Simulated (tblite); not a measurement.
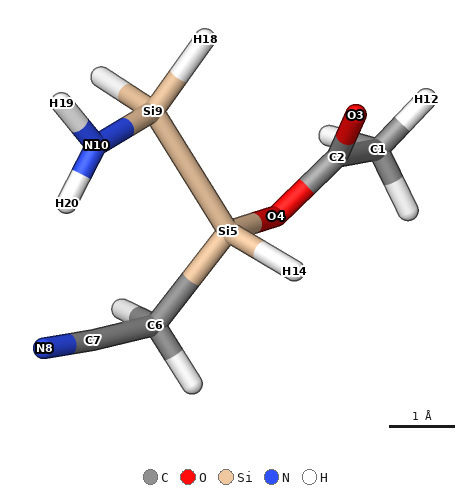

The input geometry (stick view, seen at a tilt; atoms are numbered from 1 in the order of the input).

C₄H₁₀N₂O₂Si₂: frequency calculation

- system: C₄H₁₀N₂O₂Si₂
- method: GFN2-xTB harmonic vibrations, gas phase (tblite 0.8.0)

It belongs to a series of runs on one base structure; here: H on Si replaced by OCOCH3.

## Input file
```
{"job": {"kind": "ir", "xc": "GFN2-xTB", "basis": "xTB"}, "charge": 0, "multiplicity": 1}
C      3.485770     0.548078    -0.961202
C      2.161865     0.744869    -0.280994
O      1.789220     1.771122     0.227503
O      1.404711    -0.336791    -0.278603
Si    -0.086673    -0.232309     0.497528
C     -0.607904    -2.074465     0.236845
C     -1.982848    -2.210293     0.563573
N     -3.098176    -2.253610     0.823925
Si    -1.483288     1.281369    -0.541618
N     -3.002329     1.038049     0.220929
H      3.321496     0.214784    -1.983665
H      4.049365     1.475919    -0.954554
H      4.041446    -0.228430    -0.439248
H      0.241283    -0.122498     1.924726
H     -0.022248    -2.748613     0.863046
H     -0.464010    -2.367969    -0.804111
H     -1.464530     1.064247    -2.013756
H     -1.171250     2.696012    -0.340210
H     -3.775100     1.640856    -0.007899
H     -3.341949     0.110347     0.425355
```

The first line tells a small driver script what to run in tblite; the rest is the geometry in Å.

Run on 1 CPU thread, shared host.

Run as:
```bash
OMP_NUM_THREADS=1 python <driver script> task.json out
```

## The program's output
```
mode    cm-1     km/mol
  1      38.2      7.36
  2      48.2      0.45
  3      51.6      2.58
  4      63.7      1.17
  5      70.9      1.04
  6      86.7      4.13
  7     101.8      4.98
  8     147.2     10.59
  9     170.0      4.42
 10     178.1     10.25
 11     200.8      1.84
 12     272.6     12.04
 13     352.1     14.87
 14     375.5      1.17
 15     430.5     13.71
 16     467.7     12.12
 17     479.0     10.71
 18     532.0    197.87
 19     562.7     18.04
 20     573.1      3.97
 21     594.8      4.71
 22     619.2    229.24
 23     683.0    360.91
 24     696.8     61.50
 25     715.5     21.50
 26     747.7    170.08
 27     754.3    136.00
 28     819.7     61.38
 29     838.9    234.50
 30     914.4    120.56
 31     958.0     38.27
 32    1004.4     34.19
 33    1006.4     71.29
 34    1024.3      4.29
 35    1060.0      1.48
 36    1155.7    203.40
 37    1244.1    497.06
 38    1364.1     61.08
 39    1406.8     10.25
 40    1441.8     12.56
 41    1442.8     17.02
 42    1524.6     54.92
 43    1754.6    339.88
 44    2034.1    305.85
 45    2205.5    327.58
 46    2260.9    240.63
 47    2394.7    307.30
 48    2971.4     11.10
 49    2978.7     10.42
 50    3024.8      3.85
 51    3032.5      2.31
 52    3065.3      6.97
 53    3455.5     13.17
 54    3504.2      0.72
```

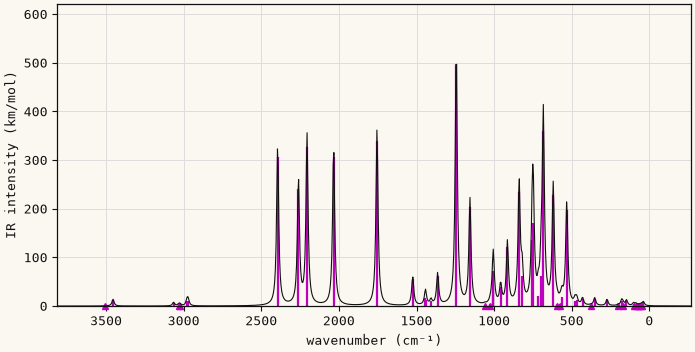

Harmonic infrared spectrum, unscaled: sticks (degenerate modes added up, dark ones marked on the axis) with a Lorentzian envelope of 16 cm⁻¹ full width, scaled to the tallest stick. 54 modes from 38 to 3504 cm⁻¹, none imaginary. The strongest line is at 1244 cm⁻¹ (497 km/mol).

## Key numbers

- outcome: converged
- total energy: −847.3421 eV
- zero-point energy: 85.6340 kcal/mol
- wall time: 1.8 s
- peak memory: 0.18 GiB

Hardware: one thread of Arm Neoverse N1. The machine was shared with other jobs.
